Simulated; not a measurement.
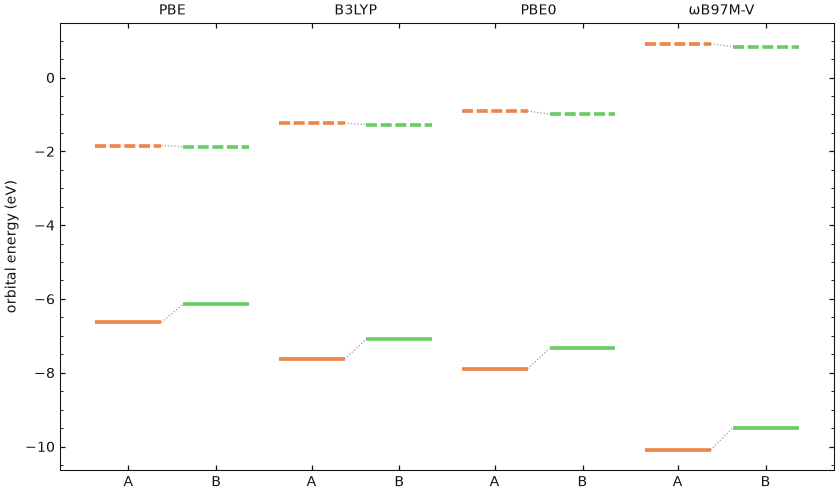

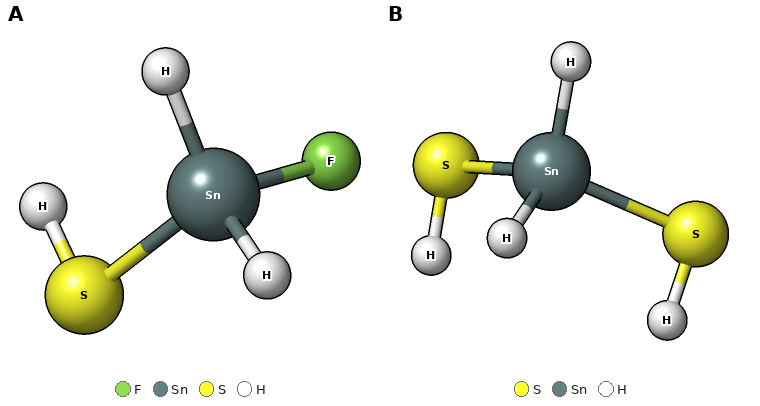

One change: A, SnH₃SF (SMILES [F][SnH2][SH]), becomes B, SnH₄S₂ (SMILES [SH][SnH2][SH]). F on Sn is replaced by SH. HOMO (solid) and LUMO (dashed) computed in def2-TZVPP at PBE0-D4/def2-TZVP geometries, both minima by their frequencies, gas phase. Empty levels above zero depend strongly on the basis.

What does the change do to HOMO and LUMO?

PBE: the HOMO rises by 0.50 eV, the LUMO falls by 0.03 eV, and the separation goes from 4.79 to 4.26 eV. B3LYP: the HOMO rises by 0.54 eV, the LUMO falls by 0.04 eV, and the separation goes from 6.40 to 5.81 eV. PBE0: the HOMO rises by 0.54 eV, the LUMO falls by 0.08 eV, and the separation goes from 6.98 to 6.35 eV. ωB97M-V: the HOMO rises by 0.60 eV, the LUMO falls by 0.08 eV, and the separation goes from 11.01 to 10.33 eV.

Do the functionals agree on the effect?

They agree on the direction for both levels; the HOMO shift lies between 0.50 and 0.60 eV and the LUMO shift between −0.08 and −0.03 eV, while the separations themselves differ by up to 6.2 eV between functionals.

Caveats: core potentials past krypton; spin-orbit coupling is left out, and with Sn it can shift these values.
